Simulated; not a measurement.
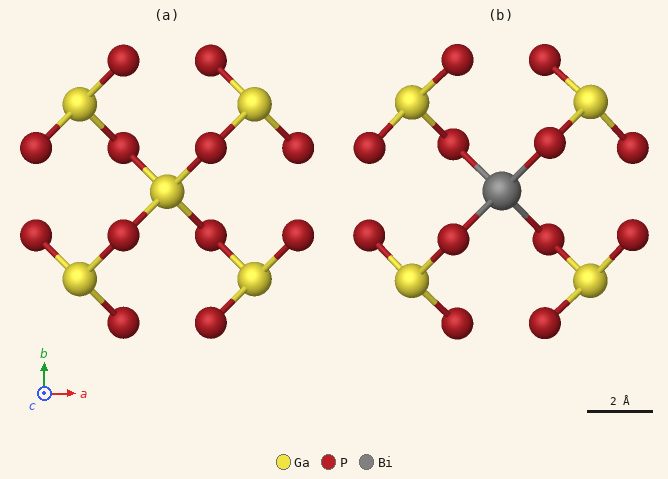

Left: perfect GaP. Right: the same region with one point defect, after relaxing the atoms in a supercell of 128 sites. The picture is a ball-and-stick view of the atoms within 4.6 Å of one point, in a slice 4.2 Å thick across the line of sight, seen along the c axis.

All numbers below come from an electronic-structure code, DFT, PBEsol, PAW, plane waves. (plane-wave cutoff 420 eV; k-point mesh 1 × 1 × 1; mesh shifted by (0.25, 0.25, 0.25); no spin polarisation) Fermi-Dirac smearing of 0.01 eV. A uniform background neutralises the charged cell. The axes drawn are those of the host's conventional cell.

> Which defect is it?

A gallium atom is replaced by bismuth.

The charge state of the cell is +2.

> How does the lattice respond?

In the host the Ga atom has 4 P at 2.35 Å; the Bi atom ends with 4 P at 2.58 to 2.59 Å. Of the host's atoms, a phosphorus atom moves furthest from its site, by 0.27 Å.

Limits of the set-up: the cell is charged, on a uniform background, and energies carry no finite-size correction.

The run behind this (128 atoms in its input, 3 SCF iterations) needed 25 s of wall time on one NVIDIA GB300 GPU, with 8 threads of Arm Neoverse V2. The machine was shared, and the program was a development build.
